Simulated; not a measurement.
# Au(100) / 2 × (2 Ag(100), 2 Au(100)) / Au(100): do interface resistances add?

Aim: resistance against the number of bilayers, first Au(100) / 2 × (2 Ag(100), 2 Au(100)) / Au(100).

Program: an electronic-structure code. Level of theory: plane-wave DFT, PBE, PAW files; ballistic transport by layer matching (Landauer), zero bias; PAW set soft_1, in the first sound run; inputs show where later runs differ. Results are calculated unless marked as measured.

## 1. Starting point

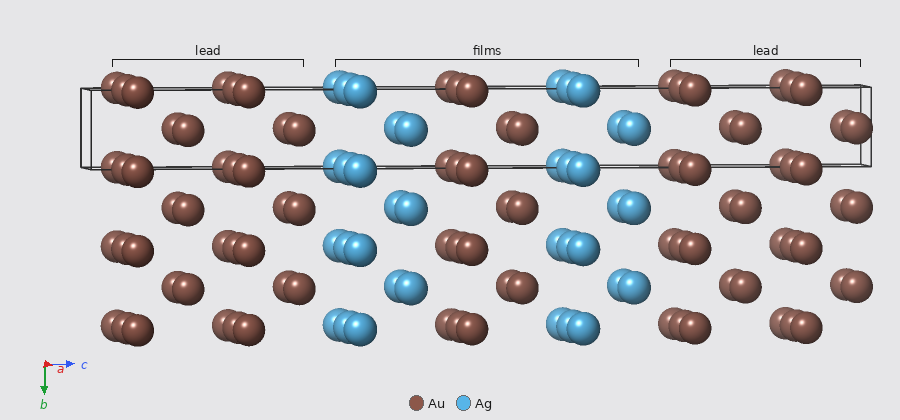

Start, viewed from the side, with the c axis across the page; gold brown, silver blue. 2×3×1 cells are drawn. Some periodic images of atoms are drawn too.

The cell holds 14 atoms: 10 Au and 4 Ag. Cell: a = 2.884 Å, b = 2.884 Å, c = 28.596 Å, α = 90.0°, β = 90.0°, γ = 90.0°. It derives from Au and Ag. Regions: lead, 8 atoms (8 Au); films, 6 atoms (4 Ag and 2 Au). The structure is stacked along c, and the current runs across the ab planes.

## 2. With 2 films

The film is laid into the lead at the lead's in-plane lattice, and the cell closes on the lead's own image. The mesh across the current, 26×26, is finer than the density's, because channels open and close sharply across the zone. Energies from -1 to 1 eV in steps of 0.036 eV cover the slope of the Fermi function at 300 K, so the program can form a conductance.

The input, input.yaml:

```yaml
crystal:
  lattice:
    - [2.8837582304, 0.0, 0.0]
    - [0.0, 2.8837582304, 0.0]
    - [0.0, 0.0, 28.5955430452]
  atoms:
    - { symbol: Au, position: [0.0, 0.0, 0.0356545948] }
    - { symbol: Au, position: [0.5, 0.5, 0.1069637844] }
    - { symbol: Au, position: [0.0, 0.0, 0.1782729739] }
    - { symbol: Au, position: [0.5, 0.5, 0.2495821635] }
    - { symbol: Ag, position: [0.0, 0.0, 0.3211002713] }
    - { symbol: Ag, position: [0.5, 0.5, 0.3928272974] }
    - { symbol: Au, position: [0.0, 0.0, 0.4643454052] }
    - { symbol: Au, position: [0.5, 0.5, 0.5356545948] }
    - { symbol: Ag, position: [0.0, 0.0, 0.6071727026] }
    - { symbol: Ag, position: [0.5, 0.5, 0.6788997287] }
    - { symbol: Au, position: [0.0, 0.0, 0.7504178365] }
    - { symbol: Au, position: [0.5, 0.5, 0.8217270261] }
    - { symbol: Au, position: [0.0, 0.0, 0.8930362156] }
    - { symbol: Au, position: [0.5, 0.5, 0.9643454052] }
kpoints:
  mp_grid: { grid: [13, 13, 1] }
hamiltonian:
  xc: pbe
  pseudopotentials: { kind: paw, paw: { folder: soft_1 } }
scf:
  occupations: { method: fermi_dirac, width: 0.1 }
output:
  transmission: { leads: [[0, 1]], kmesh: [26, 26], e_range: [-1.0, 1.0], de: 0.036 }
  write_potential: true
  write_density: true
  volumetric_format: npy
  elf: true
```

On the command line:

```
$ dft run input.yaml --threads 4 --pin off --max-ram 8192MiB --backend cpu --events-out ev --progress --plain --runs-dir out
```

Numbers of over 12 decimals in the logs are rounded to 6 here.

What it wrote:

```text
Engine: dft, x86_64-unknown-linux-gnu
Pseudopotentials: kind: paw
Pseudopotential: Au, paw, valence charge 19, recommended cutoff 420 eV (normal), soft_1/Au.paw
Pseudopotential: Ag, paw, valence charge 19, recommended cutoff 420 eV (normal), soft_1/Ag.paw
Functional definition: PBE
  parameter kappa = 0.804
  parameter beta = 0.066725
  exchange = pbe_x(kappa = kappa, mu = beta*pi^2/3)
  correlation = pbe_c(beta = beta)
Crystal: 14 atoms, lattice volume = 237.802 Å³
Basis set: ecut = 420 eV, 4619 PW (Γ)
Bands: 160, of which v1, the nominal top of the filled ones, is band 133 counted from 1 (132 counted from 0)
Symmetry: 16 space group operations
Space group: P4/nmm (ITA 129), of the structure as read, at distance tolerance 6.2e-5 Å
k-points: 28 of 169
Non-local potential: Au, projectors of the file, l = 0: 3, l = 1: 2, l = 2: 2, l = 3: 1
Non-local potential: Ag, projectors of the file, l = 0: 3, l = 1: 2, l = 2: 2, l = 3: 1
PAW form: soft (Blöchl's): semilocal exchange-correlation on the pseudo side does not see the compensation charge
PAW one-centre angular grid: Au, 590 points (default); XC on 64 Gauss nodes
PAW one-centre angular grid: Ag, 590 points (default); XC on 64 Gauss nodes
Initial density: superposition of atomic densities (chi_scale 0.1, normalization cell, long waves of neutral atoms (reshape's long-wave potential 26.53 eV rms, cloud 2.81 Å wide))
Initial wavefunctions: pseudopotential atomic-orbital guess
Functional: x = pbe(κ = 0.804, μ = 0.219515), c = pbe(β = 0.066725)
SCF iter   1: F=—  HF=-161898.798436 eV  |F-HF|=—  |Δ(HF+E_count)|=         —  Δρ=1.50e-1  dr2=2.52e2  ethr=3.10e-3  ⟨swp⟩=5.1  Hψ=13973  notcnv=0  defer=194
preconditioner: auto → Kerker (q_TF=auto, 2.780 Å⁻¹)  [metal: Δε(μ)=0.016 eV  Ē_g=10.633 eV  σ=0.100 eV  W_gap=0.04  n_scr=84 (ndim 8)  ℏωp=29.9 eV  f_vac=0.000  D(μ)=8.62/eV (n_scr^D=74)]
SCF iter   2: F=—  HF=-161885.077112 eV  |F-HF|=—  |Δ(HF+E_count)|=    1.37e1  Δρ=7.85e-2  dr2=1.06e2  ethr=3.10e-3  ⟨swp⟩=2.6  Hψ=7563  notcnv=0  defer=362
SCF iter   3: F=—  HF=-161876.659652 eV  |F-HF|=—  |Δ(HF+E_count)|=    8.42e0  Δρ=2.44e-2  dr2=1.92e1  ethr=3.10e-3  ⟨swp⟩=2.9  Hψ=7061  notcnv=0  defer=406
SCF iter   4: F=—  HF=-161874.870786 eV  |F-HF|=—  |Δ(HF+E_count)|=    1.79e0  Δρ=1.03e-2  dr2=3.07e0  ethr=3.10e-3  ⟨swp⟩=2.3  Hψ=5422  notcnv=0  defer=434
SCF iter   5: F=—  HF=-161874.634939 eV  |F-HF|=—  |Δ(HF+E_count)|=   2.36e-1  Δρ=5.63e-3  dr2=1.07e0  ethr=1.15e-3  ⟨swp⟩=2.1  Hψ=5265  notcnv=0  defer=436
SCF iter   6: F=—  HF=-161874.593931 eV  |F-HF|=—  |Δ(HF+E_count)|=   4.10e-2  Δρ=2.25e-3  dr2=5.58e-1  ethr=4.02e-4  ⟨swp⟩=1.6  Hψ=4155  notcnv=0  defer=436
SCF iter   7: F=—  HF=-161874.583112 eV  |F-HF|=—  |Δ(HF+E_count)|=   1.08e-2  Δρ=1.33e-3  dr2=2.33e-1  ethr=2.10e-4  ⟨swp⟩=1.1  Hψ=4641  notcnv=0  defer=436
SCF iter   8: F=—  HF=-161874.577907 eV  |F-HF|=—  |Δ(HF+E_count)|=   5.21e-3  Δρ=5.69e-4  dr2=1.68e-2  ethr=8.76e-5  ⟨swp⟩=1.1  Hψ=4399  notcnv=0  defer=436
SCF iter   9: F=—  HF=-161874.577626 eV  |F-HF|=—  |Δ(HF+E_count)|=   2.81e-4  Δρ=2.08e-4  dr2=1.28e-3  ethr=6.30e-6  ⟨swp⟩=1.0  Hψ=4126  notcnv=0  defer=436
SCF iter  10: F=—  HF=-161874.577576 eV  |F-HF|=—  |Δ(HF+E_count)|=   5.04e-5  Δρ=7.74e-5  dr2=2.40e-4  ethr=4.83e-7  ⟨swp⟩=1.1  Hψ=4048  notcnv=0  defer=436
SCF iter  11: F=—  HF=-161874.577591 eV  |F-HF|=—  |Δ(HF+E_count)|=   1.54e-5  Δρ=3.05e-5  dr2=2.80e-5  ethr=9.01e-8  ⟨swp⟩=1.0  Hψ=4044  notcnv=0  defer=436
SCF iter  12: F=—  HF=-161874.577510 eV  |F-HF|=—  |Δ(HF+E_count)|=   8.13e-5  Δρ=1.04e-5  dr2=4.01e-6  ethr=1.05e-8  ⟨swp⟩=1.4  Hψ=4340  notcnv=0  defer=436
SCF iter  13: F=—  HF=-161874.577510 eV  |F-HF|=—  |Δ(HF+E_count)|=   1.32e-7  Δρ=4.88e-6  dr2=8.33e-7  ethr=1.51e-9  ⟨swp⟩=1.1  Hψ=4058  notcnv=0  defer=436
SCF iter  14: F=—  HF=-161874.577510 eV  |F-HF|=—  |Δ(HF+E_count)|=   3.19e-8  Δρ=2.41e-6  dr2=1.21e-7  ethr=3.13e-10  ⟨swp⟩=1.0  Hψ=4045  notcnv=0  defer=436
SCF iter  15: F=-161874.577510 eV  HF=-161874.577510 eV  |F-HF|=2.40e-8  |Δ(HF+E_count)|=   6.69e-9  Δρ=1.00e-6  dr2=2.49e-8  ethr=3.76e-11  ⟨swp⟩=11.0  Hψ=16997  notcnv=0
SCF 1 converged in 15 iterations: F = -161874.577510 eV  dr2 = 2.49e-8
  greatest PAW one-centre occupation: 1.001 electrons in one spin orbital (limit 2), on the Ag atom at site 9 (counted from 0), in its partial waves of l = 0
transmission: 443 of 4410 steps passed
transmission: 882 of 4410 steps passed
[...]
transmission: 4410 of 4410 steps passed
SCF converged after 15 iterations
Free energy (F): -161874.577510 eV
Harris-Foulkes:  -161874.577510 eV  (|F-HF|=2.40e-8)
Internal energy: -161874.453209 eV  (E = F + TS)
E sigma→0 (E₀):  -161874.515360 eV
Entropy (-TS):   -0.124301 eV (-8.879 meV/atom)
Fermi energy:    19.753257 eV
--- Per-component energies (eV) ---
  E_band       = -3007.181071
  E_kinetic    = 7655.050838
  E_local      = -25260.900826  (includes V_loc(G=0)·N_el)
  E_nonlocal   = 1106.184236
  E_hartree    = 11438.532373
  E_xc         = -2792.713080
  E_vxc        = -3424.915386  (∫ρ·V_xc dr)
  E_paw        = -113136.570329  (= ΣΔE_a)
  E_vpaw       = -5959.684525  (= ΣTr[D̂ρ^β])
  E_aug_tail   = 0.018690  (compensation charges beyond the density's cutoff)
  E_ewald      = -40884.055112
  E_smearing   = -0.124301  (= −TS)
  E_closure    = 0.000000  (closes the sum)
  Σ components = -161874.577510   (vs F -161874.577510, Δ=0.00e0)
--- Band table (eV; the first three rows and the last of 28) ---
  k-point 0: bands = [... 129 lower, 17.5204, 17.5464, 17.5531, 17.6500, 17.6514, 17.6514, 17.9502, 17.9502, ... 23 higher]
  k-point 1: bands = [... 129 lower, 17.4960, 17.5055, 17.5157, 17.6042, 17.7590, 17.9362, 18.1545, 18.2760, ... 23 higher]
  k-point 2: bands = [... 129 lower, 17.5383, 17.5560, 17.5709, 17.6562, 17.8071, 17.8734, 18.9765, 19.1730, ... 23 higher]
  k-point 27: bands = [... 129 lower, 21.1944, 21.8446, 21.9098, 22.4223, 22.7669, 23.2845, 23.5659, 23.7251, ... 23 higher]
--- Transmission ---
  basis      : 69 plane waves across, 42 finite elements along
  points     : 105, standing for a mesh of 26 x 26
  filling    : by the input's occupations and mesh, since the crystals that have channels conduct as metals do. If one of these is a semiconductor, that mesh has misplaced its level
  energies   : 56 from -1.000000 to 0.980000 eV about the Fermi level, 0.036000 eV apart; the leads are filled to 0.000000 eV, and channels, transmission and decay are at 0.008000 eV
  crystal 0  : Au1, at the sites [0, 1], period 2.0391 Å, over 16.31 Å; its Hamiltonian steps by up to 1.0 meV
    offset         : up to 0.0000 Å between an atom of the period and one for which it stands
    filled         : 26.2 meV over the level at which it is neutral
    channels       : 9.423077e-1 a spin
    conductance    : 8.8225e14 S/m² at 300 K; may be off by some 0.0 % by where its bands' edges are placed, 5.0 % from the k-mesh, 0.4 % from the distance to neutral
    slowest decay  : 0.0367 /Å at (0.4615, 0.4231)
  junction   : crystal 0 to crystal 0, 0.70 to 27.25 Å
    transmission   : 8.346094e-1 a spin
    conductance    : 7.7704e14 S/m² at 300 K (7.8851e14 on every other point, 7.7701e14 on every other energy)
    error estimate : 0.0 % from the energy spacing and 0.0 % from band edges of the leads and from resonances (wavevectors taken as independent; lower de), 4.8 % from the k-mesh, 0.1 % from the steps of its leads' Hamiltonians or their offsets (lay more layers), 0.4 % from the distance to neutral
    resistance     : 1.5346e-4 Ω µm² beyond half of each lead's own
```

The job ended after 2.1 min (4 threads of Intel Xeon Platinum 8488C (Sapphire Rapids), shared host; peak memory 1.5 GiB).

Reading the cycles: dr2 is the Hartree energy of the density residual (eV), the measure of convergence; HF is the Harris–Foulkes estimate of the energy, which meets the free energy F at convergence.

Numbers from this step:

- free energy: -161874.5775 eV
- energy at zero smearing: -161874.5154 eV
- Fermi energy: 19.75 eV
- cell area: 8.316 Å²
- step of the lead's potential: 1 meV
- ballistic conductance of the lead: 8.82e14 S/m²
- estimated errors of the lead's conductance: 0, 5, 0.4 % (band edges, k-mesh, distance from neutral)
- lead conductance per cell: 0.9469 G₀
- conductance of the junction: 7.77e14 S/m²
- junction conductance per cell: 0.8340 G₀
- estimated errors of the junction's conductance: 0, 0, 4.8, 0.1, 0.4 % (energy step, band edges, k-mesh, leads' steps, distance from neutral)
- area resistance that the stack adds (contact term taken off, spin by spin): 0.1535 fΩ m²

Per spin. The transmission, zone mean by energy, zero at the Fermi level:

```csv
energy (eV),"transmission, zone mean"
-1.000,0.691
-0.892,0.709
-0.784,0.735
-0.640,0.762
-0.532,0.773
-0.424,0.781
-0.316,0.788
-0.172,0.800
-0.064,0.826
0.008,0.835
0.044,0.841
0.152,0.851
0.296,0.859
0.404,0.850
0.512,0.842
0.620,0.855
0.764,0.864
0.872,0.852
0.980,0.849
```

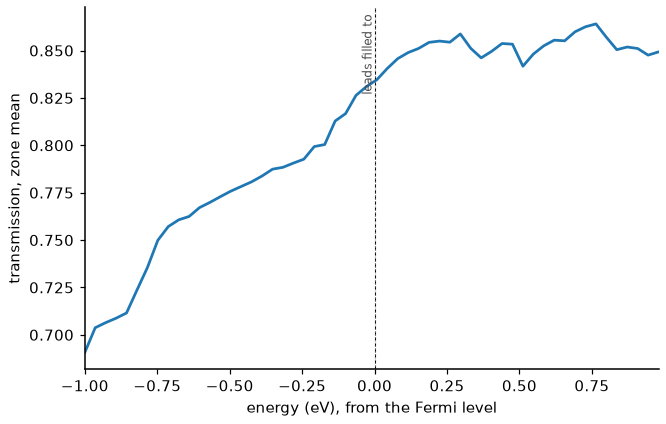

Transmission, zone mean, plotted against energy.

Per spin. Table of open channels, zone mean, lead by energy, zero at the Fermi level:

```csv
energy (eV),"open channels, zone mean, lead"
-1.000,0.818
-0.784,0.848
-0.604,0.889
-0.388,0.913
-0.208,0.919
0.008,0.942
0.188,0.978
0.404,0.984
0.584,0.990
0.800,1.03
```

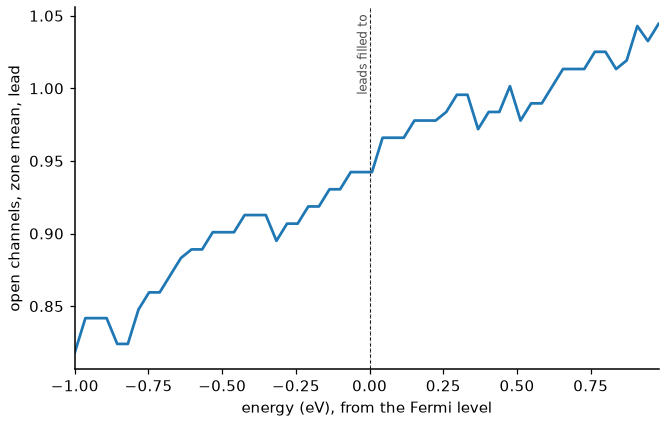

Open channels, zone mean, lead against energy.

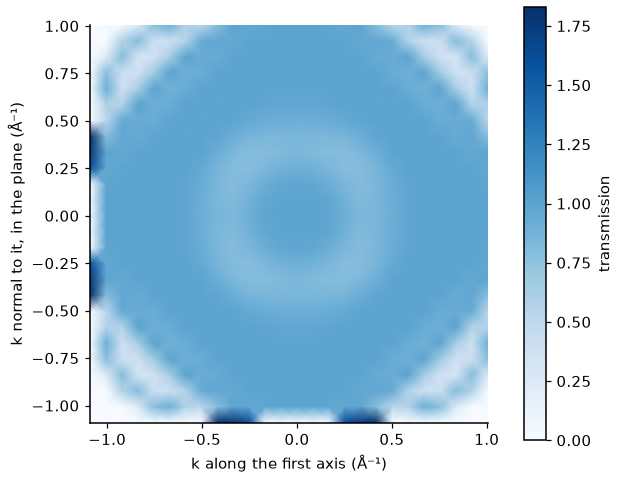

Transmission over k1 and k2. At 0.0080 eV from the Fermi level.

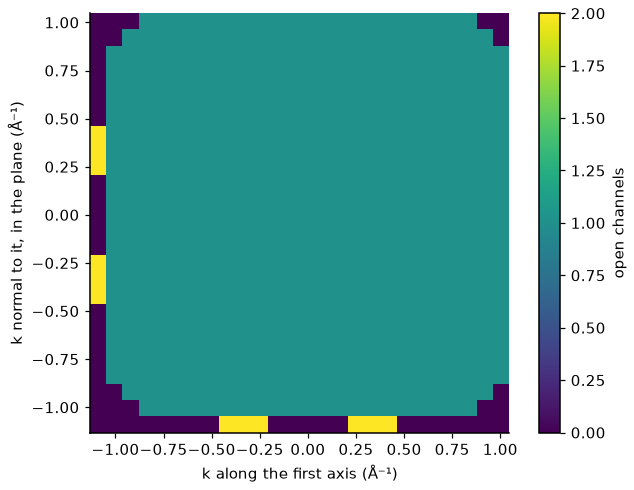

Open channels over k1 and k2. At 0.0080 eV from the Fermi level.

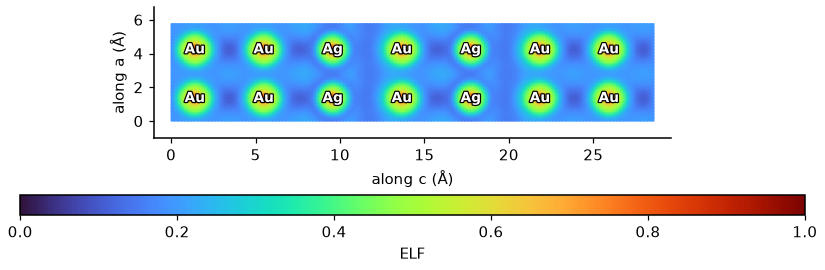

ELF in the ca plane at fractional y = 0.000, with atoms of Au and Ag within 0.2 Å of it. It is the smooth field of the valence electrons, not physical close to the nuclei. The map starts off the cell's origin, so that atoms lie inside it.

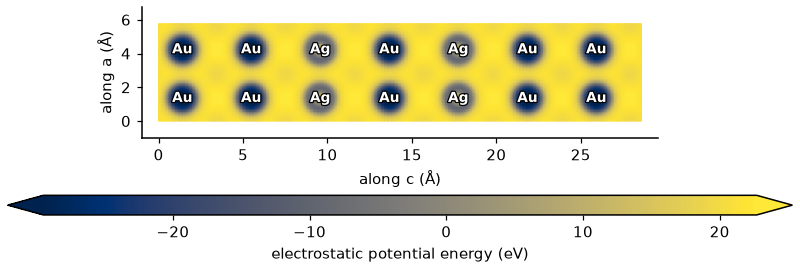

Electrostatic potential energy in the ca plane at fractional y = 0.000, with atoms of Au and Ag within 0.2 Å of it. With pseudopotentials it is smooth inside the atoms' cores, unlike the true potential. The map starts off the cell's origin, so that atoms lie inside it.

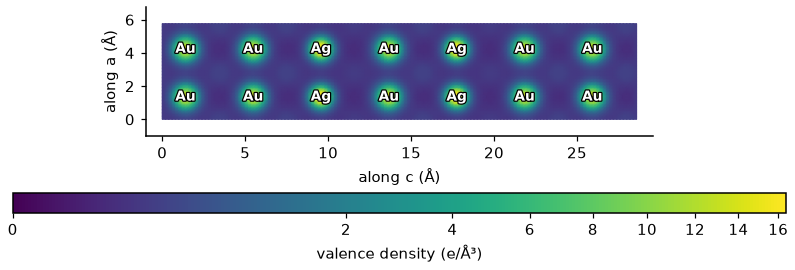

Valence density in the ca plane at fractional y = 0.000, with atoms of Au and Ag within 0.2 Å of it. It is the smooth field of the valence electrons, not physical close to the nuclei. The map starts off the cell's origin, so that atoms lie inside it. The colour scale is stretched toward low values.

The lead's potential steps by 1 meV from period to period, small in itself. The program estimates the junction's conductance to 4.8 % from the k-mesh, 0.4 % from the leads' distance from neutral and 0.1 % from their steps.

By hand: 1/G − 1/G_lead = 1/0.7770 − 1/0.8822 = 0.153 fΩ m² with G in 10¹⁵ S/m².

## 3. With 3 films, bilayers 3

The stack now holds 3 films; the k-mesh follows the cell, and the energies span -0.27 to 0.27 eV.

System of this step: Au(100) / 3 × (2 Ag(100), 2 Au(100)) / Au(100). The cell holds 18 atoms: 12 Au and 6 Ag. Cell: a = 2.884 Å, b = 2.884 Å, c = 36.776 Å, α = 90.0°, β = 90.0°, γ = 90.0°. It derives from Au and Ag. Regions: lead, 8 atoms (8 Au); films, 10 atoms (6 Ag and 4 Au). The structure is stacked along c, and the current runs across the ab planes.

The input, input.yaml:

```yaml
crystal:
  lattice:
    - [2.8837582304, 0.0, 0.0]
    - [0.0, 2.8837582304, 0.0]
    - [0.0, 0.0, 36.7759395677]
  atoms:
    - { symbol: Au, position: [0.0, 0.0, 0.0277236289] }
    - { symbol: Au, position: [0.5, 0.5, 0.0831708866] }
    - { symbol: Au, position: [0.0, 0.0, 0.1386181444] }
    - { symbol: Au, position: [0.5, 0.5, 0.1940654021] }
    - { symbol: Ag, position: [0.0, 0.0, 0.2496751066] }
    - { symbol: Ag, position: [0.5, 0.5, 0.3054472577] }
    - { symbol: Au, position: [0.0, 0.0, 0.3610569622] }
    - { symbol: Au, position: [0.5, 0.5, 0.4165042199] }
    - { symbol: Ag, position: [0.0, 0.0, 0.4721139244] }
    - { symbol: Ag, position: [0.5, 0.5, 0.5278860756] }
    - { symbol: Au, position: [0.0, 0.0, 0.5834957801] }
    - { symbol: Au, position: [0.5, 0.5, 0.6389430378] }
    - { symbol: Ag, position: [0.0, 0.0, 0.6945527423] }
    - { symbol: Ag, position: [0.5, 0.5, 0.7503248934] }
    - { symbol: Au, position: [0.0, 0.0, 0.8059345979] }
    - { symbol: Au, position: [0.5, 0.5, 0.8613818556] }
    - { symbol: Au, position: [0.0, 0.0, 0.9168291134] }
    - { symbol: Au, position: [0.5, 0.5, 0.9722763711] }
kpoints:
  mp_grid: { grid: [13, 13, 1] }
hamiltonian:
  xc: pbe
  pseudopotentials: { kind: paw, paw: { folder: soft_1 } }
scf:
  occupations: { method: fermi_dirac, width: 0.1 }
output:
  transmission:
    leads: [[0, 1]]
    kmesh: [26, 26]
    e_range: [-0.27, 0.27]
    de: 0.036
  write_potential: true
  write_density: true
  volumetric_format: npy
```

What it wrote:

```text
[...]
Crystal: 18 atoms, lattice volume = 305.831 Å³
Basis set: ecut = 420 eV, 5943 PW (Γ)
Bands: 206, of which v1, the nominal top of the filled ones, is band 171 counted from 1 (170 counted from 0)
Symmetry: 16 space group operations
[...]
k-points: 28 of 169
[...]
--- Transmission ---
  basis      : 69 plane waves across, 51 finite elements along
  points     : 105, standing for a mesh of 26 x 26
[...]
filled         : 33.8 meV over the level at which it is neutral
    channels       : 9.423077e-1 a spin
[...]
slowest decay  : 0.0099 /Å at (0.5000, 0.2308)
  junction   : crystal 0 to crystal 0, 0.70 to 35.43 Å
    transmission   : 8.133963e-1 a spin
[...]
resistance     : 1.9356e-4 Ω µm² beyond half of each lead's own
[key lines of the parts left out:]
SCF converged after 15 iterations
Free energy (F): -203358.327469 eV
Fermi energy:    19.590498 eV
```

Run time: 74 s. Hardware: 4 threads; peak memory 2.2 GiB; 4.7 min of CPU time.

This step gave:

```yaml
free_energy: -203358.3275 eV
energy_at_zero_smearing: -203358.2635 eV
fermi_energy: 19.59 eV
step_of_the_lead_s_potential: 2.3 meV
ballistic_conductance_of_the_lead: 8.83e14 S/m²
estimated_errors_of_the_lead_s_conductance: 0, 5, 0.5 % (band edges, k-mesh, distance from neutral)
lead_conductance_per_cell: 0.9482 G₀
conductance_of_the_junction: 7.54e14 S/m²
junction_conductance_per_cell: 0.8097 G₀
estimated_errors_of_the_junction_s_conductance: 0, 0, 5.6, 0.3, 0.8 % (energy step, band edges, k-mesh, leads' steps, distance from neutral)
area_resistance_that_the_stack_adds_contact_term_taken_off_spin_by_spin: 0.1936 fΩ m²
```

Per spin. The transmission, zone mean by energy, zero at the Fermi level:

```csv
energy (eV),"transmission, zone mean"
-0.270,0.769
-0.234,0.770
-0.198,0.773
-0.162,0.779
-0.126,0.782
-0.090,0.786
-0.054,0.799
-0.018,0.809
0.018,0.813
0.054,0.817
0.090,0.822
0.126,0.828
0.162,0.830
0.198,0.829
0.234,0.825
0.270,0.825
```

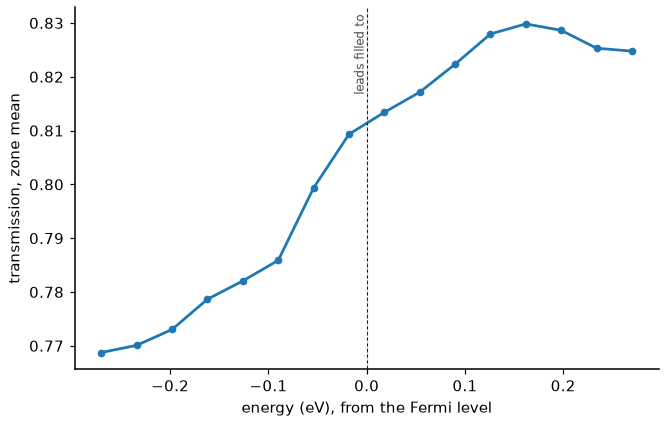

Transmission, zone mean, plotted against energy.

The conductance of the junction is 7.5e14 S/m², 2.9 % under the 7.8e14 S/m² of the last finished run, within the error estimates, leads' steps apart, of 4.8 and 5.6 %.

(Continued in part 2 of 2.)

[Logs are printed without paths, hosts, clocks, repeated set-up lines and the standing remarks that a program may print on its own settings, such as how far it seeks lower states.]

[Hosts, paths, dates, database ids (printed as entryN), source tags and the programs' standing remarks are cut or masked in the printed files.]
